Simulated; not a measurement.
# CH$_{7}$BSi$_{2}$: nudged elastic band

- system: CH$_{7}$BSi$_{2}$, SMILES [SiH3][SiH]1BC1
- method: RKS CAM-B3LYP/def2-SVP

It belongs to a series of runs on one base structure; here: band between the two ends. Figures and captions count atoms from 1; the log counts them from 0 in places.

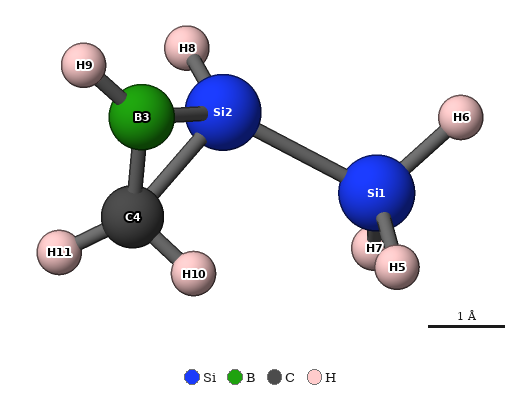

Figure 1. The input geometry (ball-and-stick view, seen at a tilt; atoms are numbered from 1 in the order of the input). Bond lengths as drawn: B–C 1.50 Å, B–H 1.20 Å, B–Si 1.92 Å, C–H 1.10 Å, C–Si 2.02 Å, H–Si 1.49 Å and Si–Si 2.33 Å.

**Results in brief**

| quantity | value |
| --- | --- |
| outcome | converged |
| highest image above the start | 0.049 eV |
| highest image above the end | 0.049 eV |
| hardware | 2 threads of Arm Neoverse V1, 24 GiB of memory available, shared host |
| wall time | 4.8 min (CPU time 9.3 min) |
| peak memory | 0.25 GiB |

Whether the highest image is a saddle point, and of what order, was not checked.

**Input file**
```yaml
crystal:
  periodic: [false, false, false]
  atoms:
    - { symbol: Si, position_ang: [-1.276841, 1.487303, -0.085107] }
    - { symbol: Si, position_ang: [0.264566, 0.0115, 0.845577] }
    - { symbol: B, position_ang: [1.841261, -0.745649, 0.044857] }
    - { symbol: C, position_ang: [0.631654, -1.39694, -0.557183] }
    - { symbol: H, position_ang: [-0.998178, 1.601482, -1.544117] }
    - { symbol: H, position_ang: [-1.15224, 2.831253, 0.544315] }
    - { symbol: H, position_ang: [-2.673172, 1.005071, 0.10584] }
    - { symbol: H, position_ang: [-0.044558, -0.346861, 2.259178] }
    - { symbol: H, position_ang: [2.930239, -1.138399, 0.355141] }
    - { symbol: H, position_ang: [0.025776, -0.880502, -1.313427] }
    - { symbol: H, position_ang: [0.516994, -2.485257, -0.634474] }
basis:
  gaussian: { orbitals: def2-SVP }
hamiltonian:
  xc: cam_b3lyp
neb:
  order_check: false
  images: 5
  f_tol: 0.05
  max_iterations: 60
  final_atoms:
    - { symbol: Si, position_ang: [-1.35097464, 1.42371377, -0.04588127] }
    - { symbol: Si, position_ang: [0.0226663, -0.22770504, 0.85153756] }
    - { symbol: B, position_ang: [1.82729243, -0.68849013, 0.37109829] }
    - { symbol: C, position_ang: [0.89707519, -1.16733026, -0.70509199] }
    - { symbol: H, position_ang: [-2.69345546, 0.87976087, -0.3947081] }
    - { symbol: H, position_ang: [-0.71000214, 1.95831686, -1.27989377] }
    - { symbol: H, position_ang: [-1.53066205, 2.53262994, 0.93219874] }
    - { symbol: H, position_ang: [-0.61730499, -0.98238554, 1.96722506] }
    - { symbol: H, position_ang: [2.82900554, -1.1266835, 0.86205187] }
    - { symbol: H, position_ang: [0.47493027, -0.4680365, -1.43825858] }
    - { symbol: H, position_ang: [0.91693054, -2.19078947, -1.09967782] }
  initial_path:
    images:
      - { positions_ang: [[-1.276841, 1.487303, -0.085107], [0.264566, 0.0115, 0.845577], [1.841261, -0.745649, 0.044857], [0.631654, -1.39694, -0.557183], [-0.998178, 1.601482, -1.544117], [-1.15224, 2.831253, 0.544315], [-2.673172, 1.005071, 0.10584], [-0.044558, -0.346861, 2.259178], [2.930239, -1.138399, 0.355141], [0.025776, -0.880502, -1.313427], [0.516994, -2.485257, -0.634474]] }
      - { positions_ang: [[-1.23739178, 1.45426909, -0.07157305], [0.02823318, -0.18912072, 0.73025605], [1.74854868, -0.66842029, 0.131127], [0.67156824, -1.37972521, -0.58327923], [-1.41039493, 1.5063379, -1.39223509], [-0.79326438, 2.64576562, 0.18143137], [-2.36441663, 1.36205577, 0.45189965], [-0.2508222, -0.610602, 2.11803751], [2.83603669, -0.79737135, 0.47370954], [0.23119149, -0.90463292, -1.42751937], [0.60621264, -2.47555488, -0.59125437]] }
      - { positions_ang: [[-1.19794256, 1.42123518, -0.0580391], [-0.20809965, -0.38974144, 0.6149351], [1.65583635, -0.59119158, 0.21739701], [0.71148248, -1.36251041, -0.60937547], [-1.82261185, 1.4111938, -1.24035318], [-0.43428876, 2.46027823, -0.18145226], [-2.05566125, 1.71904054, 0.79795931], [-0.45708639, -0.87434301, 1.97689702], [2.74183438, -0.4563437, 0.59227808], [0.43660697, -0.92876385, -1.54161174], [0.69543127, -2.46585277, -0.54803475]] }
      - { positions_ang: [[-1.15849333, 1.38820127, -0.04450515], [-0.44443247, -0.59036215, 0.49961414], [1.56312403, -0.51396288, 0.30366701], [0.75139671, -1.34529562, -0.6354717], [-2.23482878, 1.31604971, -1.08847127], [-0.07531313, 2.27479085, -0.5443359], [-1.74690588, 2.07602531, 1.14401896], [-0.66335059, -1.13808401, 1.83575652], [2.64763207, -0.11531605, 0.71084662], [0.64202246, -0.95289477, -1.65570411], [0.78464991, -2.45615065, -0.50481512]] }
      - { positions_ang: [[-1.22265377, 1.40003877, -0.04496386], [-0.28873288, -0.46947645, 0.61692195], [1.65118016, -0.57213863, 0.3261441], [0.79995621, -1.28597383, -0.65867847], [-2.38770434, 1.17062009, -0.85721688], [-0.28687613, 2.16929952, -0.78952185], [-1.6748246, 2.22822685, 1.07341222], [-0.64800206, -1.08618452, 1.87957937], [2.7080899, -0.45243853, 0.76124837], [0.58632507, -0.79127535, -1.58322227], [0.82874345, -2.36769692, -0.70310269]] }
      - { positions_ang: [[-1.28681421, 1.41187627, -0.04542256], [-0.13303329, -0.34859074, 0.73422976], [1.7392363, -0.63031438, 0.3486212], [0.8485157, -1.22665204, -0.68188523], [-2.5405799, 1.02519048, -0.62596249], [-0.49843914, 2.06380819, -1.03470781], [-1.60274333, 2.3804284, 1.00280548], [-0.63265352, -1.03428503, 1.92340221], [2.76854772, -0.78956101, 0.81165012], [0.53062767, -0.62965592, -1.51074042], [0.872837, -2.2792432, -0.90139025]] }
      - { positions_ang: [[-1.35097464, 1.42371377, -0.04588127], [0.0226663, -0.22770504, 0.85153756], [1.82729243, -0.68849013, 0.37109829], [0.89707519, -1.16733026, -0.70509199], [-2.69345546, 0.87976087, -0.3947081], [-0.71000214, 1.95831686, -1.27989377], [-1.53066205, 2.53262994, 0.93219874], [-0.61730499, -0.98238554, 1.96722506], [2.82900554, -1.1266835, 0.86205187], [0.47493027, -0.4680365, -1.43825858], [0.91693054, -2.19078947, -1.09967782]] }
```

Run as:
```bash
dft run input.yaml --threads 2 --pin off --max-ram 3072MiB --backend cpu --events-out ev --progress --plain --runs-dir out
```

**Output**
```
Engine: dft, aarch64-unknown-linux-gnu
Functional definition: CAM-B3LYP
  parameter alpha = 0.19
  parameter beta = 0.46
  parameter omega = 0.33/bohr
  parameter ac = 0.81
  exchange = (1 - alpha - beta)*b88_x + beta*b88_x_sr(omega) + alpha*exact_x + beta*exact_x_lr(omega)
  correlation = (1 - ac)*vwn5_c + ac*lyp_c
1060 factors; integrals over basis functions are off by at most 3.7e-4 eV
414 factors; integrals over basis functions are off by at most 1.1e-6 eV
mean field evaluation 1: about -17568.7920 eV, gradient 3.9e1 eV
mean field evaluation 2: about -17567.7385 eV, gradient 4.3e1 eV
mean field evaluation 4: about -17572.9876 eV, gradient 7.7e-1 eV
mean field evaluation 8: about -17573.0004 eV, gradient 2.4e-2 eV
mean field evaluation 16: about -17573.0004 eV, gradient 4.4e-5 eV
mean field -17573.00040173 eV, -645.7958533560 hartree, gradient 4.4e-5 eV, S^2 0.000000; 0 other end points of the search recorded, 0 dependent functions left out
the calculation of the forces begins
reference -17573.00053804 eV, -645.7958583655 hartree; 23, 23 occupied and 76, 76 virtual orbitals, 1060 factors
1060 factors; integrals over basis functions are off by at most 5.6e-4 eV
414 factors; integrals over basis functions are off by at most 8.9e-7 eV
mean field evaluation 32: about -17573.0004 eV, gradient 4.4e-5 eV
mean field -17573.00035318 eV, -645.7958515718 hartree, gradient 4.4e-5 eV, S^2 0.000000; 0 other end points of the search recorded, 0 dependent functions left out
[... from here on the field's lines of each further geometry are left out, up to the last ...]
NEB iter   1: max|band force component| = 6.435e0 eV/Å  barrier→ = 2.3217 eV  barrier← = 2.3216 eV  Δτ_max = 0.1974 Å  (186 SCF iters)
NEB iter   2: max|band force component| = 2.517e0 eV/Å  barrier→ = 0.5709 eV  barrier← = 0.5708 eV  Δτ_max = 0.1987 Å  (161 SCF iters)
NEB iter   3: max|band force component| = 7.960e-1 eV/Å  barrier→ = 0.2959 eV  barrier← = 0.2958 eV  Δτ_max = 0.1950 Å  (157 SCF iters)
NEB iter   4: max|band force component| = 5.348e-1 eV/Å  barrier→ = 0.2005 eV  barrier← = 0.2005 eV  Δτ_max = 0.1976 Å  (155 SCF iters)
NEB iter   5: max|band force component| = 2.879e-1 eV/Å  barrier→ = 0.1396 eV  barrier← = 0.1395 eV  CI = image 3  Δτ_max = 0.1987 Å  (156 SCF iters)
NEB iter   6: max|band force component| = 1.372e-1 eV/Å  barrier→ = 0.1183 eV  barrier← = 0.1183 eV  CI = image 3  Δτ_max = 0.1902 Å  (156 SCF iters)
NEB iter   7: max|band force component| = 1.910e-1 eV/Å  barrier→ = 0.1010 eV  barrier← = 0.1009 eV  CI = image 3  Δτ_max = 0.0959 Å  (154 SCF iters)
NEB iter   8: max|band force component| = 1.494e-1 eV/Å  barrier→ = 0.0933 eV  barrier← = 0.0932 eV  CI = image 3  Δτ_max = 0.0960 Å  (159 SCF iters)
NEB iter   9: max|band force component| = 1.487e-1 eV/Å  barrier→ = 0.0861 eV  barrier← = 0.0860 eV  CI = image 3  Δτ_max = 0.0960 Å  (157 SCF iters)
NEB iter  10: max|band force component| = 1.738e-1 eV/Å  barrier→ = 0.0755 eV  barrier← = 0.0754 eV  CI = image 3  Δτ_max = 0.0481 Å  (159 SCF iters)
NEB iter  11: max|band force component| = 1.618e-1 eV/Å  barrier→ = 0.0680 eV  barrier← = 0.0679 eV  CI = image 3  Δτ_max = 0.0481 Å  (152 SCF iters)
NEB iter  12: max|band force component| = 1.589e-1 eV/Å  barrier→ = 0.0596 eV  barrier← = 0.0595 eV  CI = image 3  Δτ_max = 0.0958 Å  (154 SCF iters)
NEB iter  13: max|band force component| = 1.114e0 eV/Å  barrier→ = 0.0493 eV  barrier← = 0.0492 eV  CI = image 2  Δτ_max = 0.1922 Å  (147 SCF iters)
NEB iter  14: max|band force component| = 8.783e-1 eV/Å  barrier→ = 0.0544 eV  barrier← = 0.0544 eV  CI = image 3  Δτ_max = 0.1311 Å  (142 SCF iters)
NEB iter  15: max|band force component| = 6.796e-1 eV/Å  barrier→ = 0.0492 eV  barrier← = 0.0491 eV  CI = image 2  Δτ_max = 0.1133 Å  (154 SCF iters)
NEB iter  16: max|band force component| = 6.402e-1 eV/Å  barrier→ = 0.0485 eV  barrier← = 0.0484 eV  CI = image 3  Δτ_max = 0.1727 Å  (156 SCF iters)
NEB iter  17: max|band force component| = 2.278e-1 eV/Å  barrier→ = 0.0542 eV  barrier← = 0.0542 eV  CI = image 2  Δτ_max = 0.1570 Å  (155 SCF iters)
NEB iter  18: max|band force component| = 6.010e-1 eV/Å  barrier→ = 0.0476 eV  barrier← = 0.0476 eV  CI = image 3  Δτ_max = 0.1602 Å  (151 SCF iters)
NEB iter  19: max|band force component| = 1.042e-1 eV/Å  barrier→ = 0.0494 eV  barrier← = 0.0494 eV  CI = image 3  Δτ_max = 0.0356 Å  (155 SCF iters)
NEB iter  20: max|band force component| = 9.526e-2 eV/Å  barrier→ = 0.0493 eV  barrier← = 0.0493 eV  CI = image 3  Δτ_max = 0.1423 Å  (148 SCF iters)
NEB iter  21: max|band force component| = 2.731e-1 eV/Å  barrier→ = 0.0492 eV  barrier← = 0.0492 eV  CI = image 3  Δτ_max = 0.0710 Å  (132 SCF iters)
the calculation of the forces begins
reference -17572.98942555 eV, -645.7954499888 hartree; 23, 23 occupied and 76, 76 virtual orbitals, 1060 factors
1060 factors; integrals over basis functions are off by at most 3.9e-4 eV
414 factors; integrals over basis functions are off by at most 9.5e-7 eV
mean field -17572.95122981 eV, -645.7940463213 hartree, gradient 1.7e-5 eV, S^2 0.000000; 1 other end points of the search recorded, 0 dependent functions left out
the calculation of the forces begins
reference -17572.95136582 eV, -645.7940513195 hartree; 23, 23 occupied and 76, 76 virtual orbitals, 1060 factors
NEB iter  22: max|band force component| = 3.846e-2 eV/Å  barrier→ = 0.0492 eV  barrier← = 0.0491 eV  CI = image 3  Δτ_max = 0.0000 Å  (264 SCF iters)
```

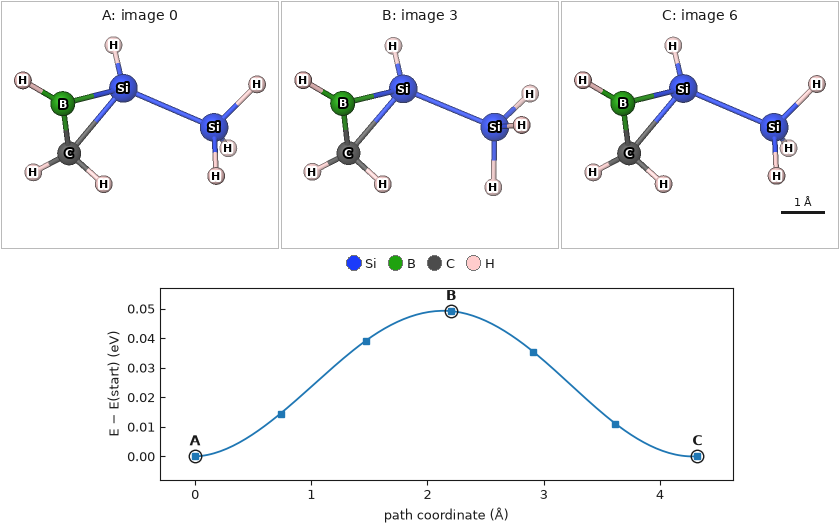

Figure 2. Images of the last band (counted from 0; ball-and-stick, seen at a tilt) above the energy along the path; the line is a cubic interpolation that uses the forces. The highest image is number 3, 0.049 eV above the start and 0.049 eV above the end (the climbing image); start and end have the same energy. The path is 4.32 Å long. The band converged in 22 iterations.

```
Total energy: -17572.95136582 eV, -645.7940513195 hartree
Atom 0 at    -1.294201     1.489791    -0.077292 Å, force     0.000968    -0.002901     0.000408 eV/Å
Atom 1 at     0.100988    -0.143181     0.850460 Å, force    -0.002119    -0.001270     0.004064 eV/Å
Atom 2 at     1.835784    -0.736733     0.266006 Å, force     0.005985    -0.006297     0.002973 eV/Å
Atom 3 at     0.786222    -1.295059    -0.651348 Å, force    -0.010977     0.012441    -0.014215 eV/Å
Atom 4 at    -1.904418     1.001086    -1.345912 Å, force    -0.001276     0.000069     0.001005 eV/Å
Atom 5 at    -0.532007     2.734116    -0.372160 Å, force     0.000275     0.000002    -0.001939 eV/Å
Atom 6 at    -2.379123     1.813772     0.890014 Å, force     0.000737     0.001943     0.000320 eV/Å
Atom 7 at    -0.458197    -0.736117     2.098726 Å, force    -0.000590    -0.000177    -0.001193 eV/Å
Atom 8 at     2.869371    -1.156942     0.703046 Å, force    -0.001603     0.000543    -0.000166 eV/Å
Atom 9 at     0.307728    -0.670814    -1.417584 Å, force     0.001199    -0.002024     0.001804 eV/Å
Atom 10 at     0.733353    -2.356917    -0.923356 Å, force     0.007402    -0.002330     0.006939 eV/Å
Dipole moment:    -0.139249     0.011601    -0.085576 e Å
this run last wrote the band of iteration 22 to [file]
```

**The last band as extended XYZ (Å, eV, eV/Å)**
```
11
Properties=species:S:1:pos:R:3:forces:R:3 image=0 energy=-17573.00040
Si   -1.2768    1.4873   -0.0851    0.0029  -0.0005  -0.0010
Si    0.2646    0.0115    0.8456    0.0097   0.0011  -0.0120
B     1.8413   -0.7456    0.0449   -0.0038  -0.0025   0.0138
C     0.6317   -1.3969   -0.5572   -0.0008   0.0101  -0.0010
H    -0.9982    1.6015   -1.5441   -0.0022   0.0014   0.0001
H    -1.1522    2.8313    0.5443    0.0020  -0.0023   0.0004
H    -2.6732    1.0051    0.1058   -0.0033  -0.0014  -0.0031
H    -0.0446   -0.3469    2.2592    0.0018  -0.0040   0.0049
H     2.9302   -1.1384    0.3551   -0.0053   0.0043  -0.0057
H     0.0258   -0.8805   -1.3134    0.0013   0.0004   0.0026
H     0.5170   -2.4853   -0.6345   -0.0023  -0.0066   0.0010
11
Properties=species:S:1:pos:R:3:forces:R:3 image=1 energy=-17572.98588
Si   -1.2903    1.4902   -0.0738    0.0102  -0.0067  -0.0038
Si    0.1923   -0.0576    0.8447    0.0136  -0.0010   0.0061
B     1.8452   -0.7309    0.1179   -0.0174  -0.0115  -0.0033
C     0.6834   -1.3751   -0.5870    0.0007   0.0362  -0.0153
H    -1.2683    1.3558   -1.5573    0.0133   0.0088  -0.0090
H    -0.8934    2.8781    0.2891   -0.0049   0.0101   0.0154
H    -2.6761    1.2560    0.4170   -0.0159  -0.0132  -0.0074
H    -0.1928   -0.5004    2.2151    0.0067   0.0086   0.0027
H     2.9337   -1.0984    0.4574    0.0023  -0.0053  -0.0012
H     0.1443   -0.8173   -1.3651   -0.0139  -0.0175   0.0039
H     0.5875   -2.4575   -0.7374    0.0053  -0.0085   0.0120
11
Properties=species:S:1:pos:R:3:forces:R:3 image=2 energy=-17572.96120
Si   -1.2890    1.4977   -0.0723   -0.0116  -0.0006  -0.0143
Si    0.1416   -0.1052    0.8432    0.0186  -0.0080   0.0162
B     1.8397   -0.7293    0.1872    0.0112   0.0007  -0.0020
C     0.7332   -1.3440   -0.6234   -0.0258  -0.0165  -0.0118
H    -1.5855    1.1588   -1.4922    0.0108   0.0062  -0.0159
H    -0.6675    2.8491   -0.0280   -0.0025   0.0162   0.0113
H    -2.5645    1.5414    0.6947   -0.0096  -0.0095  -0.0034
H    -0.3301   -0.6194    2.1601    0.0057   0.0032   0.0081
H     2.9052   -1.1157    0.5759    0.0014  -0.0040  -0.0049
H     0.2146   -0.7689   -1.4018   -0.0019   0.0068   0.0092
H     0.6678   -2.4214   -0.8228    0.0037   0.0056   0.0076
11
Properties=species:S:1:pos:R:3:forces:R:3 image=3 energy=-17572.95123
Si   -1.2942    1.4898   -0.0773    0.0010  -0.0029   0.0004
Si    0.1010   -0.1432    0.8505   -0.0021  -0.0013   0.0041
B     1.8358   -0.7367    0.2660    0.0060  -0.0063   0.0030
C     0.7862   -1.2951   -0.6513   -0.0110   0.0124  -0.0142
H    -1.9044    1.0011   -1.3459   -0.0013   0.0001   0.0010
H    -0.5320    2.7341   -0.3722    0.0003   0.0000  -0.0019
H    -2.3791    1.8138    0.8900    0.0007   0.0019   0.0003
H    -0.4582   -0.7361    2.0987   -0.0006  -0.0002  -0.0012
H     2.8694   -1.1569    0.7030   -0.0016   0.0005  -0.0002
H     0.3077   -0.6708   -1.4176    0.0012  -0.0020   0.0018
H     0.7334   -2.3569   -0.9234    0.0074  -0.0023   0.0069
11
Properties=species:S:1:pos:R:3:forces:R:3 image=4 energy=-17572.96500
Si   -1.3080    1.4688   -0.0809    0.0011  -0.0024   0.0016
Si    0.0776   -0.1601    0.8582   -0.0042  -0.0028  -0.0002
B     1.8333   -0.7244    0.3094    0.0026  -0.0014   0.0060
C     0.8224   -1.2551   -0.6638   -0.0020   0.0090  -0.0076
H    -2.2211    0.8776   -1.0991   -0.0129  -0.0035   0.0100
H    -0.4900    2.5241   -0.7396    0.0015  -0.0091  -0.0132
H    -2.1265    2.0918    0.9958    0.0092   0.0110   0.0040
H    -0.5209   -0.8019    2.0634   -0.0058  -0.0062  -0.0039
H     2.8499   -1.1587    0.7715   -0.0018  -0.0005   0.0046
H     0.3615   -0.6106   -1.4240    0.0056   0.0028   0.0002
H     0.7874   -2.3084   -0.9703    0.0069   0.0032  -0.0016
11
Properties=species:S:1:pos:R:3:forces:R:3 image=5 energy=-17572.98929
Si   -1.3273    1.4428   -0.0690   -0.0017  -0.0017   0.0004
Si    0.0512   -0.1871    0.8641    0.0012  -0.0005  -0.0010
B     1.8295   -0.7051    0.3432   -0.0066   0.0006  -0.0033
C     0.8554   -1.2085   -0.6808    0.0102  -0.0011   0.0012
H    -2.4894    0.8330   -0.7743   -0.0098  -0.0005   0.0121
H    -0.5431    2.2440   -1.0493   -0.0015  -0.0112  -0.0106
H    -1.8382    2.3415    1.0027    0.0102   0.0100   0.0004
H    -0.5704   -0.8851    2.0255   -0.0058  -0.0068  -0.0024
H     2.8381   -1.1446    0.8178   -0.0032  -0.0003   0.0076
H     0.4151   -0.5384   -1.4310    0.0037   0.0065   0.0015
H     0.8447   -2.2494   -1.0284    0.0034   0.0051  -0.0058
11
Properties=species:S:1:pos:R:3:forces:R:3 image=6 energy=-17573.00035
Si   -1.3510    1.4237   -0.0459   -0.0079   0.0021   0.0030
Si    0.0227   -0.2277    0.8515   -0.0001   0.0063   0.0122
B     1.8273   -0.6885    0.3711    0.0024  -0.0103  -0.0049
C     0.8971   -1.1673   -0.7051    0.0093  -0.0050   0.0153
H    -2.6935    0.8798   -0.3947    0.0025   0.0029  -0.0014
H    -0.7100    1.9583   -1.2799    0.0035  -0.0028   0.0018
H    -1.5307    2.5326    0.9322    0.0000  -0.0046  -0.0035
H    -0.6173   -0.9824    1.9672    0.0022   0.0013  -0.0045
H     2.8290   -1.1267    0.8621   -0.0068   0.0054  -0.0024
H     0.4749   -0.4680   -1.4383   -0.0069   0.0087  -0.0114
H     0.9169   -2.1908   -1.0997    0.0019  -0.0040  -0.0043
```
